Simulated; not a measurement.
**Zn3SeS2: further runs on a relaxed guess**

The task, for Zn3SeS2: see whether it has a gap, which orbitals make up the states near it and how charge is shared, tighten the relaxation, compute its phonons and get the carriers' masses.

Method: DFT PBE, scalar-relativistic, plane waves, PAW.

## 1. The starting structure

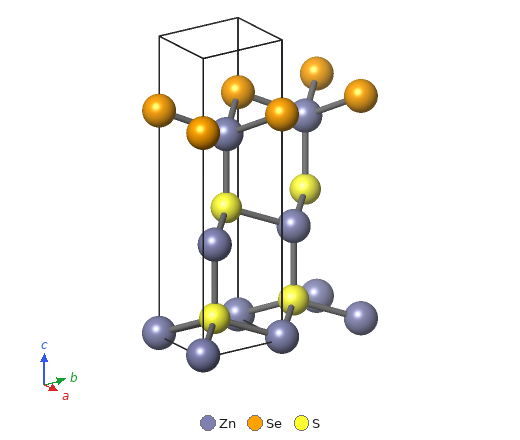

The starting structure, seen slightly off an axis (zinc blue, selenium orange, sulfur yellow). 1×2×1 cells are drawn. Atoms on the faces are drawn again on the opposite ones.

As a file:

```
CELL_PARAMETERS angstrom
3.91728 0.00000 0.00000
-1.95864 3.39246 0.00000
0.00000 0.00000 9.59962
ATOMIC_POSITIONS crystal
Zn 0.00000 0.00000 0.00959
Zn 0.66667 0.33333 0.33349
Zn 0.33333 0.66667 0.65651
Se 0.00000 0.00000 0.75144
S 0.66667 0.33333 0.08742
S 0.33333 0.66667 0.41156
```

It is the end of an earlier relaxation with the same method, from a generated guess; it is a trial structure. At a tolerance of 0.02 Å it has space group P3m1 (No. 156); it has 21.26 Å³/atom, an uncorrected energy of -0.77 eV/atom over the elements.

## 2. Bands, states and charges

input.yaml

```yaml
crystal:
  lattice:
    - [3.9172797046, 0.0, 0.0]
    - [-1.9586398523, 3.3924637379, 0.0]
    - [0.0, 0.0, 9.5996214182]
  atoms:
    - { symbol: Zn, position: [0.0, 0.0, 0.0095914769] }
    - { symbol: Zn, position: [0.6666666667, 0.3333333333, 0.3334867038] }
    - { symbol: Zn, position: [0.3333333333, 0.6666666667, 0.6565061407] }
    - { symbol: Se, position: [0.0, 0.0, 0.7514401533] }
    - { symbol: S, position: [0.6666666667, 0.3333333333, 0.0874182464] }
    - { symbol: S, position: [0.3333333333, 0.6666666667, 0.4115572789] }
basis:
  ecutwfc: 420
kpoints:
  mp_grid: { grid: [12, 12, 4] }
  band_path:
    path:
      - [[0.0, 0.0, 0.0], [0.5, 0.0, 0.0], [0.33333333, 0.33333333, 0.0], [0.0, 0.0, 0.0], [0.0, 0.0, 0.5], [0.5, 0.0, 0.5], [0.33333333, 0.33333333, 0.5], [0.0, 0.0, 0.5]]
      - [[0.5, 0.0, 0.5], [0.5, 0.0, 0.0]]
      - [[0.33333333, 0.33333333, 0.5], [0.33333333, 0.33333333, 0.0]]
    npoints: 14
hamiltonian:
  xc: pbe
scf:
  occupations: { method: gaussian, width: 0.02 }
  n_extra_bands: 15
output:
  forces: true
  stress: true
  eigenvalues: true
  populations: true
  dos: { projected: true, de: 0.02, nscf_kmesh: { grid: [18, 18, 6] } }
  bader: true
  write_density: true
  write_potential: true
  elf: true
  volumetric_format: npy
```

Run with:

```
$ dft run input.yaml --threads 1 --pin off --max-ram 2560MiB --backend cpu --events-out ev --progress --plain --runs-dir out
```

The program printed:

```text
Warning: RAYON_NUM_THREADS=1 ignored (pool sized by the plan → 1); use --threads N
scf.n_extra_bands = 15 over 32 filled bands (N_el = 64.0): the run solves 47 bands
Engine: dft, x86_64-unknown-linux-gnu
Pseudopotentials: kind: paw
Pseudopotential: Zn, paw, valence charge 12, recommended cutoff 420 eV (normal), Zn.paw
Pseudopotential: Se, paw, valence charge 16, recommended cutoff 420 eV (normal), Se.paw
Pseudopotential: S, paw, valence charge 6, recommended cutoff 420 eV (normal), S.paw
Functional definition: PBE
  parameter kappa = 0.804
  parameter beta = 0.06672455060314922
  exchange = pbe_x(kappa = kappa, mu = beta*pi^2/3)
  correlation = pbe_c(beta = beta)
Crystal: 6 atoms, lattice volume = 127.572 Å³
Basis set: ecut = 420 eV, 2553 PW (Γ), exchange–correlation on 54×54×144 points (8 copies of the dense FFT grid, shifted against one another)
Bands: 47, of which v1, the nominal top of the filled ones, is band 32 counted from 1 (31 counted from 0)
Symmetry: 6 space group operations
Space group: P3m1 (ITA 156), of the structure as read, at distance tolerance 5.0e-5 Å
k-points: 69 of 576 (time reversal used)
Non-local potential: Zn, projectors of the file, l = 0: 2, l = 1: 2, l = 2: 3, l = 3: 1
Non-local potential: Se, projectors of the file, l = 0: 2, l = 1: 2, l = 2: 3, l = 3: 1
Non-local potential: S, projectors of the file, l = 0: 2, l = 1: 2, l = 2: 2
PAW form: soft (Blöchl's): semilocal exchange-correlation on the pseudo side does not see the compensation charge
PAW one-centre angular grid: Zn, 590 points (default); XC on 64 Gauss nodes
PAW one-centre angular grid: Se, 590 points (default); XC on 64 Gauss nodes
PAW one-centre angular grid: S, 110 points (default); XC on 64 Gauss nodes
Initial density: superposition of atomic densities (neutral atoms: chi_scale 0, normalization atom), corrected by the library's trained network
Initial wavefunctions: pseudopotential atomic-orbital guess
Functional: x = pbe(κ = 0.804, μ = 0.2195149727645171), c = pbe(β = 0.06672455060314922)
SCF iter   1: F=—  HF=-17234.938860 eV  |F-HF|=—  |Δ(HF+E_count)|=         —  Δρ=6.69e-4  dr2=8.95e-4  ethr=1.77e-3  ⟨swp⟩=6.4  Hψ=14823  notcnv=0  defer=144
preconditioner: auto → Resta (q_TF=auto, 2.432 Å⁻¹)  ε∞=4.6  [insulator: Δε(μ)=1.422 eV  Ē_g=12.803 eV  σ=0.020 eV  W_gap=1.00  n_scr=36 (ndim 8)  ℏωp=24.2 eV  f_vac=0.063  D(μ)=0.00/eV (n_scr^D=0)  ε∞_Penn≈4.6]
SCF iter   2: F=—  HF=-17234.938964 eV  |F-HF|=—  |Δ(HF+E_count)|=   1.04e-4  Δρ=5.16e-4  dr2=4.75e-4  ethr=1.40e-6  ⟨swp⟩=2.0  Hψ=6003  notcnv=0  defer=415
SCF iter   3: F=—  HF=-17234.938996 eV  |F-HF|=—  |Δ(HF+E_count)|=   3.15e-5  Δρ=2.74e-4  dr2=5.62e-5  ethr=7.43e-7  ⟨swp⟩=2.0  Hψ=4788  notcnv=0  defer=415
SCF iter   4: F=—  HF=-17234.938892 eV  |F-HF|=—  |Δ(HF+E_count)|=   1.04e-4  Δρ=1.14e-4  dr2=2.04e-5  ethr=8.79e-8  ⟨swp⟩=2.0  Hψ=4788  notcnv=0  defer=415
SCF iter   5: F=—  HF=-17234.938887 eV  |F-HF|=—  |Δ(HF+E_count)|=   4.51e-6  Δρ=5.22e-5  dr2=3.61e-6  ethr=3.19e-8  ⟨swp⟩=2.0  Hψ=4788  notcnv=0  defer=415
SCF iter   6: F=—  HF=-17234.938889 eV  |F-HF|=—  |Δ(HF+E_count)|=   1.82e-6  Δρ=1.95e-5  dr2=7.83e-7  ethr=5.64e-9  ⟨swp⟩=2.0  Hψ=4780  notcnv=0  defer=415
SCF iter   7: F=-17234.938890 eV  HF=-17234.938889 eV  |F-HF|=9.58e-8  |Δ(HF+E_count)|=   4.21e-7  Δρ=7.50e-6  dr2=8.02e-8  ethr=1.56e-10  ⟨swp⟩=12.5  Hψ=25602  notcnv=0
SCF 1 converged in 7 iterations: F = -17234.938890 eV  dr2 = 8.02e-8
NSCF: frozen V_eff on 129 k-points
NSCF: frozen V_eff on 202 k-points
SCF converged after 7 iterations
Free energy (F): -17234.938890 eV
Harris-Foulkes:  -17234.938889 eV  (|F-HF|=9.58e-8)
Internal energy: -17234.938890 eV  (E = F + TS)
E sigma→0 (E₀):  -17234.938890 eV
Fermi energy:    6.773003 eV
--- Per-component energies (eV) ---
  E_band       = -388.925628
  E_kinetic    = 724.796652
  E_local      = -9022.837446  (includes V_loc(G=0)·N_el)
  E_nonlocal   = 1304.460417
  E_hartree    = 4008.445278
  E_xc         = -709.199909
  E_vxc        = -427.916402  (∫ρ·V_xc dr)
  E_paw        = -8597.224556  (= ΣΔE_a)
  E_vpaw       = -984.319570  (= ΣTr[D̂ρ^β])
  E_aug_tail   = -0.001588  (compensation charges beyond the density's cutoff)
  E_ewald      = -4943.377737
  E_smearing   = -0.000000  (= −TS)
  E_closure    = 0.000000  (closes the sum)
  Σ components = -17234.938890   (vs F -17234.938890, Δ=0.00e0)
--- Forces (eV/Å), atoms counted from 1 ---
  atom   1  Zn     0.00000000     0.00000000     0.00700040
  atom   2  Zn     0.00000000     0.00000000    -0.00559310
  atom   3  Zn     0.00000000     0.00000000    -0.00330326
  atom   4  Se     0.00000000    -0.00000000    -0.00110737
  atom   5  S      0.00000000    -0.00000000     0.00008205
  atom   6  S      0.00000000    -0.00000000     0.00292638
  max |Σ_I F_I| component: 5.10e-6 eV/Å
--- Stress (GPa, compression-positive) ---
       -0.017829       0.000000       0.000000
        0.000000      -0.017829      -0.000000
        0.000000      -0.000000       0.023942
  P = ⅓ Tr σ = -0.0039 GPa (-0.039 kbar)
--- Band table (eV; the first three rows and the last of 69) ---
  k-point 0: bands = ["-40.6440", "-40.6385", "-40.6385", "-40.6272", "-40.6272", "-7.1911", "-6.5956", "-6.5874", "-0.5384", "-0.5384", "-0.5170", "-0.4760", "-0.4760", "-0.3449", "-0.3102", "-0.3102", "-0.2867", "-0.1099", "-0.1099", "-0.1044", "-0.1044", "0.0146", "0.0146", "1.8793", "2.0143", "4.9016", "4.9016", "5.2105", "5.2105", "5.7816", "6.0560", "6.0560", "7.4898", "8.7454", "9.1651", "11.9859", "11.9859", "12.0220", "12.5051", "12.5051", "12.8306", "12.8306", "13.2770", "13.6347", "16.7758", "16.9194", "16.9194"]
  k-point 1: bands = ["-40.6440", "-40.6385", "-40.6385", "-40.6272", "-40.6272", "-7.1438", "-6.8060", "-6.4208", "-0.5348", "-0.5348", "-0.5220", "-0.4796", "-0.4796", "-0.4218", "-0.3116", "-0.3116", "-0.1150", "-0.1150", "-0.1015", "-0.0985", "-0.0985", "0.0152", "0.0152", "1.1277", "2.9561", "4.8695", "4.8695", "5.1603", "5.2669", "5.2669", "6.0266", "6.0266", "7.9879", "8.7164", "9.1452", "11.9071", "12.0941", "12.0941", "12.4648", "12.4648", "12.5881", "12.7794", "12.7794", "14.2341", "16.4684", "16.4684", "17.0321"]
  k-point 2: bands = ["-40.6440", "-40.6385", "-40.6385", "-40.6272", "-40.6272", "-7.0317", "-6.9803", "-6.3551", "-0.5305", "-0.5305", "-0.5274", "-0.4838", "-0.4838", "-0.4476", "-0.3129", "-0.3129", "-0.1175", "-0.1175", "-0.0951", "-0.0951", "0.0159", "0.0159", "0.1060", "0.7062", "3.9809", "4.1586", "4.8439", "4.8439", "5.3197", "5.3197", "5.9944", "5.9944", "8.5556", "8.5859", "9.0626", "11.7970", "12.2058", "12.2837", "12.2837", "12.3689", "12.3689", "12.6987", "12.6987", "14.5006", "16.3757", "16.3757", "16.7063"]
  k-point 68: bands = ["-40.6438", "-40.6386", "-40.6386", "-40.6270", "-40.6269", "-6.1879", "-6.1766", "-6.0677", "-0.4162", "-0.4034", "-0.3816", "-0.3049", "-0.3004", "-0.2799", "-0.1439", "-0.1438", "-0.1417", "-0.0868", "-0.0371", "-0.0120", "0.1638", "0.2113", "0.2360", "1.1718", "1.1773", "1.3883", "2.9717", "2.9810", "3.3640", "3.9157", "3.9167", "4.2074", "10.7894", "10.8340", "10.9502", "11.4045", "11.5396", "11.8063", "12.9621", "13.0626", "13.6502", "14.9086", "14.9903", "15.3727", "15.8050", "15.9395", "16.4104"]
--- Löwdin populations: 6 sites ---
  site symbol       q [e]
     0     Zn     10.7424
     1     Zn     10.7353
     2     Zn     10.7515
     3     Se     17.0490
     4      S      7.0695
     5      S      7.0702
  spilling = 0.009096 (of n_electrons = 64.000000)
--- Bader charges: 6 sites ---
  site symbol  charge [e]  shift [e]
     0     Zn      0.8608     0.0013
     1     Zn      0.8883     0.0020
     2     Zn      0.7720     0.0012
     3     Se     -0.7493     0.0004
     4      S     -0.8846     0.0021
     5      S     -0.8871     0.0021
  estimated error of the sums over rays = 3.5e-4 e
```

Wall time 4.9 min (1 thread of Intel Xeon at 2.70GHz, shared host); peak memory 0.92 GiB.

By site:

```tsv
atom	Löwdin electrons	Bader charge (e)	Bader volume (Å³)
Zn1	10.74	+0.86	14.8
Zn2	10.74	+0.89	14.4
Zn3	10.75	+0.77	14.7
Se4	17.05	-0.75	29.7
S5	7.07	-0.88	27.0
S6	7.07	-0.89	27.0
```

The Löwdin counts miss 0.58 of the 64 electrons, which the atomic orbitals do not span, so they are no charges.

bands.tsv at the labelled points (eV, zero at the valence-band top; the bands nearest the gap):

```tsv
point	band 29	band 30	band 31	band 32	band 33	band 34	band 35	band 36
Γ	-0.85	-0.27	0.00	0.00	1.43	2.69	3.11	5.93
M	-2.12	-1.90	-1.65	-1.13	3.05	3.57	3.68	3.88
K	-3.08	-1.83	-1.72	-1.54	3.93	4.00	4.00	5.84
Γ	-0.85	-0.27	0.00	0.00	1.43	2.69	3.11	5.93
A	-0.74	-0.74	-0.06	-0.06	2.50	2.53	3.01	5.74
L	-2.30	-1.94	-1.07	-0.95	2.74	3.45	3.74	4.54
H	-2.69	-2.14	-2.14	-1.85	4.73	4.78	4.89	5.35
A	-0.74	-0.74	-0.06	-0.06	2.50	2.53	3.01	5.74
L	-2.30	-1.94	-1.07	-0.95	2.74	3.45	3.74	4.54
M	-2.12	-1.90	-1.65	-1.13	3.05	3.57	3.68	3.88
H	-2.69	-2.14	-2.14	-1.85	4.73	4.78	4.89	5.35
K	-3.08	-1.83	-1.72	-1.54	3.93	4.00	4.00	5.84
```

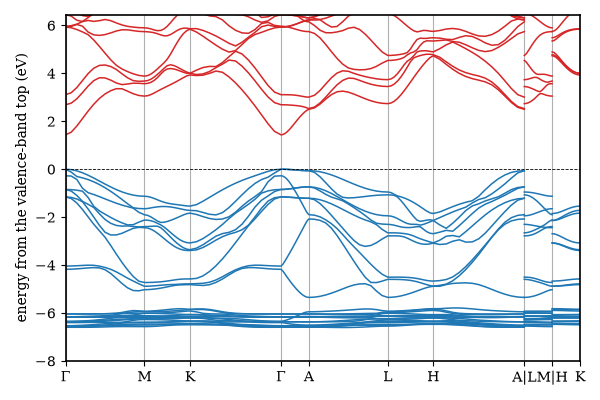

Bands along the path; filled bands blue, empty bands red. Deeper bands lie below the window drawn.

States per cell in windows of 1 eV, from dos.tsv and pdos.tsv (zero at the valence-band top):

```csv
from,to,total,Zn 4s,Zn 3d,Se 4p,S 3p
-6,-5,3.66,0.13,3.10,0.08,0.25
-5,-4,3.89,0.97,0.50,0.70,1.54
-4,-3,1.83,0.19,0.23,0.30,0.96
-3,-2,4.93,0.13,0.36,1.07,3.12
-2,-1,5.20,0.06,0.36,1.68,2.88
-1,0,1.74,0.01,0.12,0.92,0.63
0,1,0.00,0.00,0.00,0.00,0.00
1,2,0.02,0.01,0.00,0.00,0.00
2,3,0.38,0.20,0.00,0.02,0.06
3,4,3.26,1.18,0.01,0.15,0.44
4,5,3.61,1.13,0.01,0.27,0.42
5,6,3.60,0.47,0.01,0.13,0.24
6,7,4.23,0.12,0.01,0.06,0.09
```

A further 43 or so states lie below the table's range.

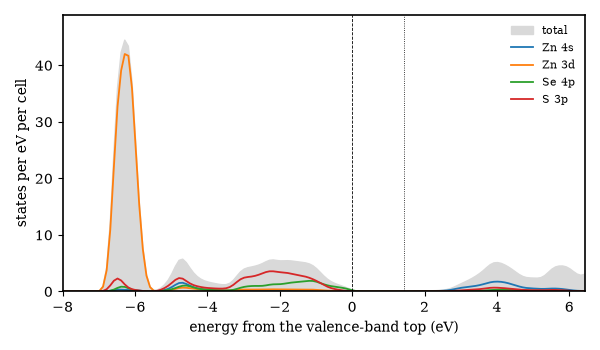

Total and projected density of states, smoothed over about 0.40 eV. The dotted line marks the lowest empty level found on the path.

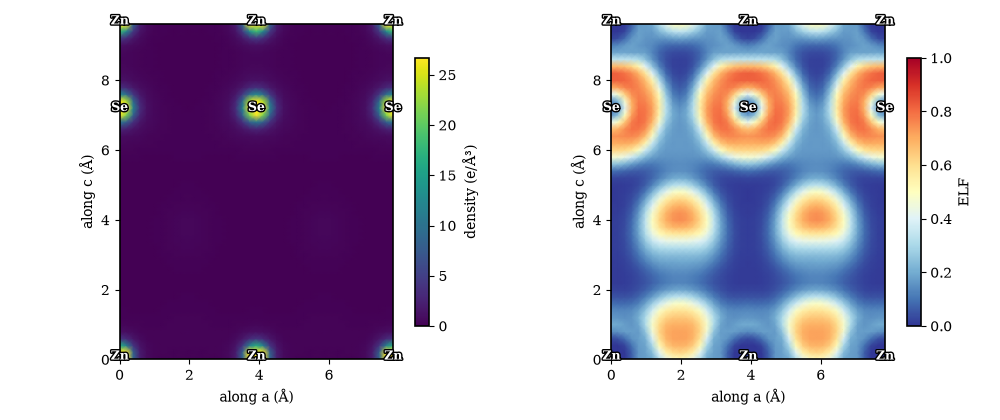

Density (left) and ELF (right) in a lattice plane of the grid's cell (edges 3.92 and 9.60 Å, at 0.000 of the third edge), which holds Zn and Se. Only atoms in the plane are labelled; the density scale stops at 26.69 e/Å³. Both are smooth fields of the valence electrons: close to the nuclei they are not physical.

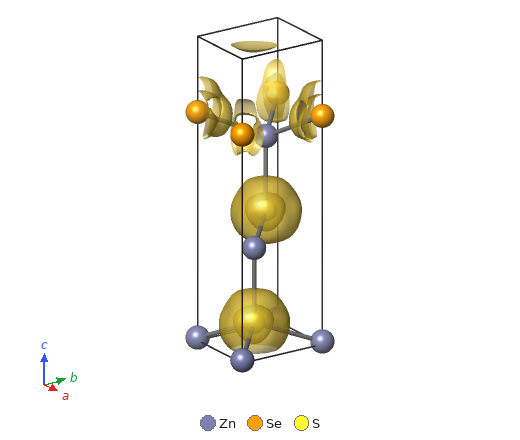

Surface of ELF = 0.77, drawn in one cell.

Maxima of ELF outside the ion cores: 0.90 on the S–Zn line, 0.8 Å from S; 0.83 on the Se–Zn line, 0.9 Å from Se.

## 3. A stricter relaxation, on the response runs' mesh and smearing

input.yaml

```yaml
crystal:
  lattice:
    - [3.9172797046, 0.0, 0.0]
    - [-1.9586398523, 3.3924637379, 0.0]
    - [0.0, 0.0, 9.5996214182]
  atoms:
    - { symbol: Zn, position: [0.0, 0.0, 0.0095914769] }
    - { symbol: Zn, position: [0.6666666667, 0.3333333333, 0.3334867038] }
    - { symbol: Zn, position: [0.3333333333, 0.6666666667, 0.6565061407] }
    - { symbol: Se, position: [0.0, 0.0, 0.7514401533] }
    - { symbol: S, position: [0.6666666667, 0.3333333333, 0.0874182464] }
    - { symbol: S, position: [0.3333333333, 0.6666666667, 0.4115572789] }
basis:
  ecutwfc: 420
kpoints:
  mp_grid: { grid: [12, 12, 4] }
hamiltonian:
  xc: pbe
scf:
  occupations: { method: fixed }
output:
  forces: true
  stress: true
  eigenvalues: true
relax:
  adjacent_minimum: "off"
  f_tol: 0.001
  max_steps: 60
  cell: { stress_tol: 0.01 }
```

Run with:

```
$ dft run input.yaml --threads 1 --pin off --max-ram 2560MiB --backend cpu --events-out ev --progress --plain --runs-dir out
```

The program printed, cut to the lines that bear on the results:

```text
Warning: RAYON_NUM_THREADS=1 ignored (pool sized by the plan → 1); use --threads N
[...]
[... 5 set-up lines as earlier in the session ...]
[...]
Crystal: 6 atoms, lattice volume = 127.572 Å³
Basis set: ecut = 420 eV, 2553 PW (Γ), exchange–correlation on 54×54×144 points (8 copies of the dense FFT grid, shifted against one another)
Bands: 39, of which v1, the nominal top of the filled ones, is band 32 counted from 1 (31 counted from 0)
[... 2 set-up lines as earlier in the session ...]
k-points: 69 of 576 (time reversal used)
[...]
--- Band table (eV; the first three rows and the last of 69) ---
[...]
--- Relaxed structure (3 steps of the walk, 3 accepted, 1 SCFs on fresh bases) ---
  F+E_penalty+E_count = -17234.93890217 eV   max|allowed force component| = 1.663e-4 eV/Å   (the final SCF, on the basis selected at the relaxed cell)
  cell:  # Å, volume = 127.5639 Å³
    - [3.9165018431922465, -3.197170667064884e-33, -6.943375197631922e-20]
    - [-1.9582509215961232, 3.3917900901730635, 5.207531398224651e-20]
    - [-1.701532141900514e-19, 4.9119002008067285e-20, 9.602854906509119]
  atoms:
    - { symbol: Zn, position: [-1.7696477087517187e-20, 7.078590835003603e-21, 0.009659072580184044] }
    - { symbol: Zn, position: [0.6666666666666666, 0.3333333333333333, 0.33338690054159464] }
    - { symbol: Zn, position: [0.3333333333333333, 0.6666666666666666, 0.6564389155142448] }
    - { symbol: Se, position: [-1.3099978038684672e-20, 5.23999121547671e-21, 0.7514901916167531] }
    - { symbol: S, position: [0.6666666666666666, 0.3333333333333333, 0.08744526285592122] }
    - { symbol: S, position: [0.3333333333333333, 0.6666666666666666, 0.411579656891302] }
```

It took 3.2 min on 1 thread of Intel Xeon at 2.70GHz, shared host; peak memory 0.57 GiB.

Relaxation path:

```
step  energy from step 1 (eV/cell)  largest force component (eV/Å)  pressure (GPa)  volume (Å³)
   1                        0.0000                          0.0070            0.00       127.57
   2                        0.0000                          0.0026            0.00       127.57
   3                        0.0000                          0.0002            0.00       127.56
   4                        0.0000                          0.0002            0.00       127.56
```

Step 1 is the start. Step 4 repeats the geometry before it on a plane-wave basis chosen anew for that cell, so its energy need not be comparable with the rows above.

|  | before | after | change |
| --- | --- | --- | --- |
| a (Å) | 3.917 | 3.917 | 0.0 % |
| b (Å) | 3.917 | 3.917 | 0.0 % |
| c (Å) | 9.600 | 9.603 | 0.0 % |
| volume (Å³/atom) | 21.26 | 21.26 | 0.0 % |
| shortest distance (Å) | 2.351 | 2.351 | 0.0 % |
| space group (0.01 Å) | P3m1 | P3m1 | same |

Forces and stress were held to the start's 6 operations: a distortion of lower symmetry was not tested.

[end of part 1 of 2]
